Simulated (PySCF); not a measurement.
# C₄H₅F₃O: runs on many settings, part 2 of 2

PySCF 2.14.0. Atoms count from 0. Earlier steps stand in the parts before.

## Step 5: Indirect couplings: PW91/aug-cc-pVDZ

The job: settings as JSON, then the geometry in Å.

```
{"job": {"kind": "j", "xc": "PW91", "basis": "aug-cc-pVDZ"}, "charge": 0, "multiplicity": 1}
C     -2.256119     0.353246     0.346949
O     -0.843891     0.456380     0.217694
C     -0.171204    -0.623834    -0.159071
F     -0.924939    -1.713055    -0.380666
C      1.146718    -0.694936    -0.323951
C      2.044583     0.469755    -0.094536
F      2.748911     0.773387    -1.217535
F      2.980562     0.186778     0.850571
H     -2.589390     1.339069     0.661082
H     -2.718971     0.088999    -0.606637
H     -2.527697    -0.389900     1.100142
H      1.602076    -1.618985    -0.633969
H      1.504973     1.373582     0.222199
```

Method: PW91/aug-cc-pVDZ indirect spin-spin coupling, non-relativistic, gas phase.

What it wrote:

```text
coarse grid: 11792 points
cycle   1  E = -529.8963959452  dE =  1.147e+00  |g| = 9.131e-01  |ddm| = 1.113e+01
cycle   2  E = -529.5138441087  dE =  3.826e-01  |g| = 1.713e+00  |ddm| = 4.412e+00
cycle   3  E = -530.0413757051  dE = -5.275e-01  |g| = 1.831e-01  |ddm| = 3.112e+00
cycle   4  E = -530.0481147131  dE = -6.739e-03  |g| = 7.844e-02  |ddm| = 6.106e-01
cycle   5  E = -530.0491649100  dE = -1.050e-03  |g| = 4.107e-02  |ddm| = 1.866e-01
cycle   6  E = -530.0495506402  dE = -3.857e-04  |g| = 9.188e-03  |ddm| = 9.689e-02
cycle   7  E = -530.0495685251  dE = -1.788e-05  |g| = 3.464e-03  |ddm| = 2.286e-02
cycle   8  E = -530.0495707927  dE = -2.268e-06  |g| = 7.842e-04  |ddm| = 6.129e-03
final grid: 117712 points
cycle   9  E = -530.0571540810  dE = -4.506e-05  |g| = 1.412e-02  |ddm| = 3.023e-01
cycle  10  E = -530.0570565969  dE =  9.748e-05  |g| = 2.699e-02  |ddm| = 8.047e-02
cycle  11  E = -530.0571913715  dE = -1.348e-04  |g| = 3.439e-03  |ddm| = 4.684e-02
cycle  12  E = -530.0571941121  dE = -2.741e-06  |g| = 9.666e-04  |ddm| = 7.720e-03
cycle  13  E = -530.0571943235  dE = -2.114e-07  |g| = 3.147e-04  |ddm| = 2.308e-03
cycle  14  E = -530.0571943455  dE = -2.201e-08  |g| = 5.638e-05  |ddm| = 6.004e-04
cycle  15  E = -530.0571943461  dE = -6.401e-10  |g| = 1.807e-05  |ddm| = 1.696e-04
converged SCF energy = -530.0571943461

Indirect spin-spin couplings (Hz)
  i      j    bonds     total        FC       PSO       DSO        SD
  0 C    1 O    1     10.729    12.294    -1.431    -0.134         -
  0 C    2 C    2     -2.274    -2.045    -0.208    -0.022         -
  0 C    3 F    3     17.686    17.867    -0.635     0.107     0.347
  0 C    4 C    3      1.004     1.090     0.013    -0.099         -
  0 C    5 C    4      0.672     0.701     0.008    -0.037         -
  0 C    6 F    5     -0.365    -0.302     0.102    -0.205     0.039
  0 C    7 F    5     -0.367    -0.304     0.102    -0.205     0.039
  0 C    8 H    1    154.011   153.238     0.009     0.764         -
  0 C    9 H    1    153.811   153.020    -0.041     0.832         -
  0 C   10 H    1    153.756   152.965    -0.041     0.833         -
  0 C   11 H    4      1.237     1.385     0.247    -0.395         -
  1 O    2 C    1     13.903    10.034     4.066    -0.197         -
  1 O    3 F    2     24.936     8.879    16.663     0.073    -0.679
  1 O    4 C    2    -10.017   -11.020     1.000     0.003         -
  1 O    5 C    3     -2.023    -2.052     0.078    -0.048         -
  1 O    6 F    4     -0.434    -1.464     0.577     0.043     0.410
  1 O    7 F    4     -0.436    -1.463     0.571     0.044     0.411
  1 O    8 H    2    -11.121   -10.444    -0.696     0.019         -
  1 O    9 H    2     -0.729    -0.215    -0.599     0.085         -
  1 O   10 H    2     -0.728    -0.213    -0.600     0.085         -
  1 O   11 H    3     -5.394    -5.844     0.175     0.275         -
  1 O   12 H    4     -0.233    -0.030     0.116    -0.319         -
  2 C    3 F    1   -280.534  -266.924   -16.380     1.188     1.581
  2 C    4 C    1    244.072   249.901    -6.197     0.368         -
  2 C    5 C    2     -1.115    -0.956    -0.253     0.093         -
  2 C    6 F    3      9.817    10.161     1.987    -0.099    -2.231
  2 C    7 F    3      9.867    10.213     1.984    -0.100    -2.231
  2 C    8 H    3      6.683     6.855     0.368    -0.539         -
  2 C    9 H    3      0.869     0.992    -0.117    -0.006         -
  2 C   10 H    3      0.873     0.996    -0.118    -0.005         -
  2 C   11 H    2      0.278     1.472    -1.111    -0.083         -
  2 C   12 H    3     -0.774    -0.602    -0.482     0.310         -
  3 F    4 C    2     33.459    41.182   -14.249    -0.083     6.609
  3 F    5 C    3     16.840    12.982     2.539    -0.204     1.524
  3 F    6 F    4     11.487    10.481     7.637    -0.840    -5.792
  3 F    7 F    4     11.511    10.332     7.795    -0.839    -5.778
  3 F    8 H    4      1.907     2.744     1.017    -1.695    -0.159
  3 F    9 H    4      0.688     0.921    -0.840     0.778    -0.171
  3 F   10 H    4      0.764     0.995    -0.839     0.780    -0.172
  3 F   11 H    3      3.475     7.569    -3.184     0.193    -1.103
  3 F   12 H    4     -2.244    -0.642    -0.351    -1.143    -0.109
  4 C    5 C    1    117.386   118.866    -1.845     0.365         -
  4 C    6 F    2     22.486    23.467    -2.406     0.090     1.335
  4 C    7 F    2     22.660    23.649    -2.408     0.090     1.328
  4 C    8 H    4     -0.366    -0.242     0.234    -0.357         -
  4 C    9 H    4      0.270     0.411     0.154    -0.295         -
  4 C   10 H    4      0.270     0.411     0.154    -0.294         -
  4 C   11 H    1    184.157   182.519     0.421     1.218         -
  4 C   12 H    2      4.672     4.938    -0.304     0.038         -
  5 C    6 F    1   -255.978  -256.798    -9.805     1.115     9.510
  5 C    7 F    1   -255.824  -256.652    -9.800     1.115     9.513
  5 C    9 H    5     -0.160    -0.123     0.106    -0.143         -
  5 C   10 H    5     -0.161    -0.124     0.105    -0.142         -
  5 C   11 H    2     -3.672    -3.409    -0.291     0.028         -
  5 C   12 H    1    170.352   169.652    -0.876     1.576         -
  6 F    7 F    2    263.957    97.330    95.220    -0.446    71.853
  6 F    8 H    6     -0.282    -0.058     0.416    -0.610    -0.030
  6 F    9 H    6      0.733     0.846     0.439    -0.550    -0.002
  6 F   10 H    6      1.035     1.260     0.624    -0.899     0.050
  6 F   11 H    3      4.949     5.087    -0.216    -0.151     0.230
  6 F   12 H    2     35.161    38.452     0.331    -0.686    -2.936
  7 F    8 H    6     -0.280    -0.056     0.416    -0.611    -0.029
  7 F    9 H    6      1.037     1.262     0.625    -0.900     0.050
  7 F   10 H    6      0.727     0.840     0.439    -0.549    -0.002
  7 F   11 H    3      5.037     5.187    -0.229    -0.144     0.222
  7 F   12 H    2     35.115    38.402     0.336    -0.686    -2.937
  8 H    9 H    2    -10.941   -10.322     1.906    -2.525         -
  8 H   10 H    2    -10.957   -10.339     1.905    -2.523         -
  8 H   11 H    5     -0.181     0.256     1.092    -1.529         -
  9 H   10 H    2     -9.649    -9.131     1.738    -2.256         -
  9 H   11 H    5     -0.754    -0.422     0.825    -1.158         -
 10 H   11 H    5     -0.754    -0.421     0.824    -1.157         -
 11 H   12 H    3      5.552     6.479     1.743    -2.671         -
```

It took 44 s on 1 thread of Arm Neoverse V1, shared host; peak memory 0.62 GiB.

The basis is not made for couplings: without tight functions at the nuclei these values are rough.

Beyond four bonds or across contacts, the largest of 1 Hz or more: F7–H9 1.0 Hz, F6–H10 1.0 Hz.

Couplings of 1 Hz or more over one to four bonds, nine at most for each number, with means over like pairs (isotopes 13C, 19F, 1H, 17O):

```csv
pair,bonds,J (Hz),Fermi contact (Hz),dihedral (°)
C2–F3,1,-280.5,-266.9,–
C5–F6,1,-255.9,-256.7,–
C2–C4,1,244.1,249.9,–
C4–H11,1,184.2,182.5,–
C5–H12,1,170.4,169.7,–
C0–H8,1,153.9,153.1,–
C4–C5,1,117.4,118.9,–
O1–C2,1,13.9,10.0,–
C0–O1,1,10.7,12.3,–
F6–F7,2,264.0,97.3,–
F6–H12,2,35.1,38.4,–
F3–C4,2,33.5,41.2,–
O1–F3,2,24.9,8.9,–
C4–F6,2,22.6,23.6,–
H8–H9,2,-10.5,-9.9,–
O1–C4,2,-10.0,-11.0,–
C4–H12,2,4.7,4.9,–
O1–H8,2,-4.2,-3.6,–
C0–F3,3,17.7,17.9,0
F3–C5,3,16.8,13.0,-180
C2–F6,3,9.8,10.2,-121
H11–H12,3,5.6,6.5,-180
O1–H11,3,-5.4,-5.8,-180
F6–H11,3,5.0,5.1,59
F3–H11,3,3.5,7.6,0
C2–H8,3,2.8,2.9,–
O1–C5,3,-2.0,-2.1,0
F3–F6,4,11.5,10.4,–
F3–H12,4,-2.2,-0.6,–
C0–H11,4,1.2,1.4,–
F3–H8,4,1.1,1.6,–
```

Means hide unlike values in this fixed geometry: O1–H8 from -11.1 to -0.7 Hz; C2–H8 from 0.9 to 6.7 Hz. They hold only if the pairs exchange fast.

The spin-dipole term was solved for some atoms only; pairs without it lack that part.

The response was solved for the nuclei of C, F, H alone, so couplings that need other nuclei can be missing.

Quadrupole couplings from the field gradients of the same density:

```csv
atom,isotope,eQq/h (MHz),η
O1,17O,-10.1,0.68
```

Joined with the shifts from before (PBE0/pcSseg-1, scaled to CDCl3), the couplings predict the line list below for 400 MHz.

¹H NMR δ 6.43 (m, 1H), 4.48 (m, 1H), 3.87 (d, J = 1.1 Hz, 3H).

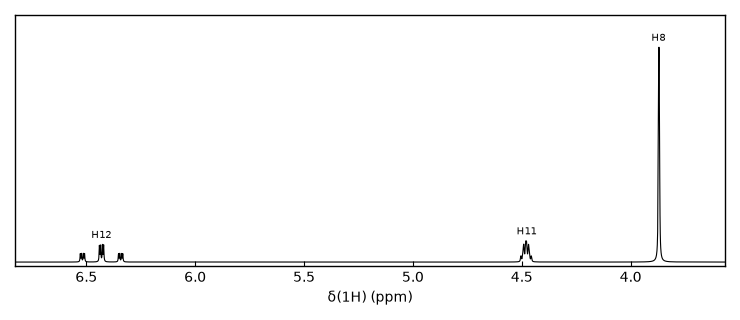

Simulated proton spectrum at 400 MHz, by exact diagonalisation of each spin system; lines 1.2 Hz wide, exchangeable protons uncoupled.

## Step 6: Shielding tensors: PBE0/pcSseg-1 in methanol

The job, as its differences from that of step 5:

```diff
@@ -1,2 +1,2 @@
-{"job": {"kind": "j", "xc": "PW91", "basis": "aug-cc-pVDZ"}, "charge": 0, "multiplicity": 1}
+{"job": {"kind": "nmr", "xc": "PBE0", "basis": "pcSseg-1", "solvent": "methanol", "pop": false}, "charge": 0, "multiplicity": 1}
 C     -2.256119     0.353246     0.346949
```

Level: GIAO PBE0/pcSseg-1 NMR shielding, non-relativistic, IEF-PCM methanol.

What it wrote:

```text
coarse grid: 11792 points
cycle   1  E = -529.3544319720  dE =  1.232e+00  |g| = 8.969e-01  |ddm| = 3.135e+00
cycle   2  E = -529.2462738320  dE =  1.082e-01  |g| = 1.236e+00  |ddm| = 1.115e+00
cycle   3  E = -529.4886777821  dE = -2.424e-01  |g| = 6.599e-02  |ddm| = 6.765e-01
cycle   4  E = -529.4893423583  dE = -6.646e-04  |g| = 3.132e-02  |ddm| = 6.512e-02
cycle   5  E = -529.4895413315  dE = -1.990e-04  |g| = 9.882e-03  |ddm| = 2.769e-02
cycle   6  E = -529.4895603920  dE = -1.906e-05  |g| = 3.365e-03  |ddm| = 9.385e-03
cycle   7  E = -529.4895627631  dE = -2.371e-06  |g| = 5.284e-04  |ddm| = 2.664e-03
final grid: 117712 points
cycle   8  E = -529.5665838300  dE = -4.120e-05  |g| = 1.041e-02  |ddm| = 2.355e-02
cycle   9  E = -529.5665646246  dE =  1.921e-05  |g| = 1.507e-02  |ddm| = 1.369e-02
cycle  10  E = -529.5666035421  dE = -3.892e-05  |g| = 1.319e-03  |ddm| = 8.319e-03
cycle  11  E = -529.5666039183  dE = -3.763e-07  |g| = 3.056e-04  |ddm| = 1.122e-03
cycle  12  E = -529.5666039346  dE = -1.628e-08  |g| = 1.303e-04  |ddm| = 2.800e-04
cycle  13  E = -529.5666039377  dE = -3.039e-09  |g| = 2.247e-05  |ddm| = 8.731e-05
cycle  14  E = -529.5666039378  dE = -9.800e-11  |g| = 6.641e-06  |ddm| = 1.813e-05
converged SCF energy = -529.5666039378

GIAO shielding tensors (ppm)
atom      isotropic    diamagn.    paramagn.     s11        s22        s33       span
  0 C      130.799     243.360    -112.562    100.455    109.143    182.798     82.343
  1 O      226.973     400.467    -173.494    140.945    255.747    284.227    143.282
  2 C       13.368     253.973    -240.604    -76.175     57.981     58.299    134.474
  3 F      261.263     476.472    -215.209    191.112    290.076    302.602    111.490
  4 C      108.033     256.497    -148.464     50.473    125.813    147.813     97.340
  5 C       67.181     244.781    -177.600     43.981     67.431     90.132     46.151
  6 F      303.440     470.511    -167.071    187.326    337.761    385.233    197.907
  7 F      303.500     470.508    -167.008    187.462    337.819    385.219    197.757
  8 H       27.493      27.754      -0.261     23.651     25.535     33.294      9.642
  9 H       27.500      27.994      -0.494     23.751     25.241     33.507      9.755
 10 H       27.502      28.005      -0.502     23.755     25.245     33.507      9.752
 11 H       26.999      29.910      -2.911     24.129     27.740     29.128      4.999
 12 H       24.780      29.270      -4.490     22.367     24.542     27.430      5.063
```

It took 15 s on 1 thread of Arm Neoverse V1, shared host; peak memory 0.78 GiB.

Key values: δ C2 174.5, C5 120.7, C4 79.8, C0 57.1, H12 6.91, H11 4.69 ppm.

## Step 7: What came out

What follows sums up all 2 parts.

```
                                                                 quantity                         value
                                   ¹³C shifts against TMS (PBE0/pcSseg-1)  171.7, 118.6, 82.1, 55.4 ppm
   ¹H shifts against TMS (PBE0/pcSseg-1, means over atoms taken as alike)          6.71, 4.64, 4.00 ppm
                                   ¹⁷O shifts against H2O (PBE0/pcSseg-1)                     101.3 ppm
¹⁹F shifts against CFCl3 (PBE0/pcSseg-1, means over atoms taken as alike)             -94.5, -126.4 ppm
                                          lowest singlet (PBE0/def2-SVPD)   6.52 eV (190 nm), f = 0.019
                                 brightest single state of those computed   state 2, 6.95 eV, f = 0.455
                                                           lowest triplet                       4.39 eV
                         largest coupling of the table (PW91/aug-cc-pVDZ)      ¹J(C,F) C2–F3, -280.5 Hz
```

Single values in the summary come from the first sound run of each kind (PBE0/pcSseg-1; PBE0/def2-SVPD; PW91/aug-cc-pVDZ), which need not be the best level. The most deshielded carbon is C2 (alkene carbon bearing oxygen bonded to F), at 171.7 ppm: an sp2 carbon further deshielded by the attached heteroatom. H12 (hydrogen on an allylic sp3 CH bonded to 2 F) lies farthest downfield among hydrogen, at 6.71 ppm; its carbon carries F, an electronegative neighbour. At PBE0/pcSseg-1: The widest tensor belongs to F6, F7: span 196 ppm, with a paramagnetic part of -172 ppm. The first singlet state (HOMO→LUMO+1 0.96) lies at 6.52 eV and is weak; of the 6 states computed, the strongest absorption comes from state 2 at 6.95 eV. The lowest triplet lies 2.12 eV below the lowest singlet (triplets in Tamm-Dancoff, singlets in full TDDFT). Of the pairs tabulated at PW91/aug-cc-pVDZ, C2–F3 couples most strongly (-280.5 Hz; Fermi contact -266.9 Hz). Couplings across rotatable bonds belong to this one conformer; where others are populated, the observed values are averages. Density functionals describe couplings to fluorine poorly, F–F couplings above all, so those rows are rough. Couplings from bases without tight functions are rough.
